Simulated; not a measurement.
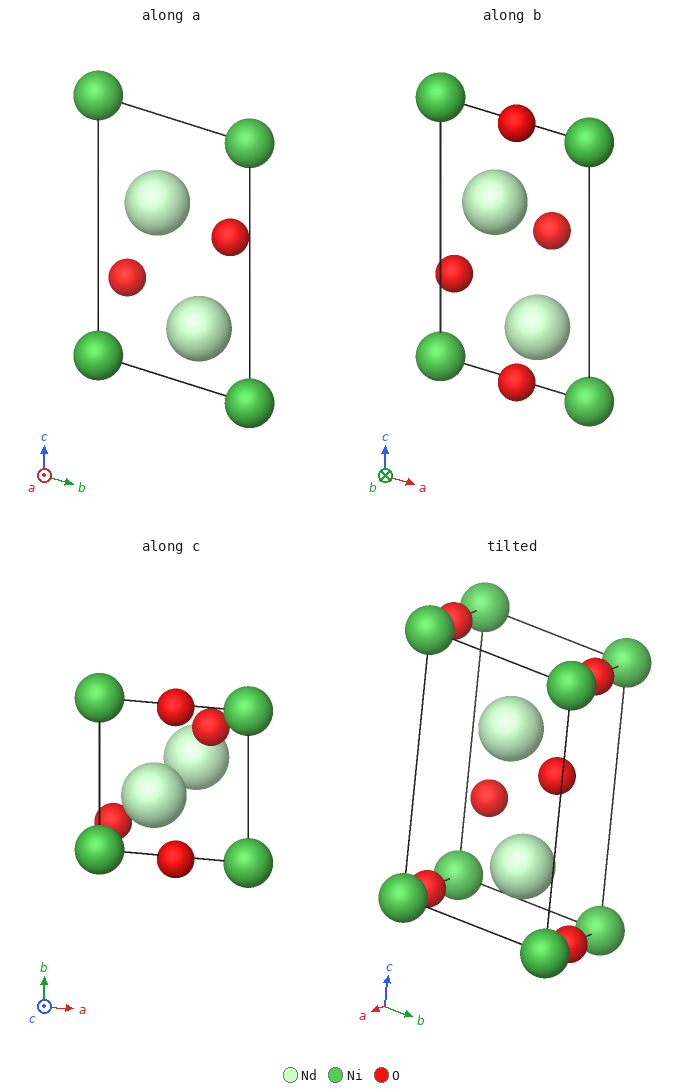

Drawn in the spheres-only manner and seen along the a axis, along the b axis, along the c axis and slightly off an axis. One cell (the run's own, in a reduced setting) is framed, with atoms on its boundary repeated.

Lattice parameters: a = 3.8371 Å, b = 3.9173 Å, c = 6.6810 Å, α = 106.791°, β = 106.118°, γ = 90.103°.

Question: From the views, write a CIF in P1 with every atom of the cell, with free fractional coordinates to two decimals.

Answer:
```cif
data_structure
_symmetry_space_group_name_H-M 'P 1'
_symmetry_Int_Tables_number 1
_cell_length_a 3.8371
_cell_length_b 3.9173
_cell_length_c 6.6810
_cell_angle_alpha 106.791
_cell_angle_beta 106.118
_cell_angle_gamma 90.103
_cell_volume 91.99
loop_
_atom_site_label
_atom_site_type_symbol
_atom_site_fract_x
_atom_site_fract_y
_atom_site_fract_z
_atom_site_occupancy
Nd1 Nd 0.37 0.39 0.66 1
Nd2 Nd 0.65 0.67 0.23 1
Ni1 Ni 0.00 0.00 0.00 1
O1 O 0.51 0.98 0.99 1
O2 O 0.09 0.19 0.34 1
O3 O 0.75 0.87 0.61 1
```

The structure is a known structure type with an atom taken out, added or moved, with the atoms shaken; no relaxation was done. The program was used for an electronic-structure calculation on it.

Run time: the run behind this (6 atoms in its input) took 12 min of wall time on one thread (processor not recorded). The program was a development build.
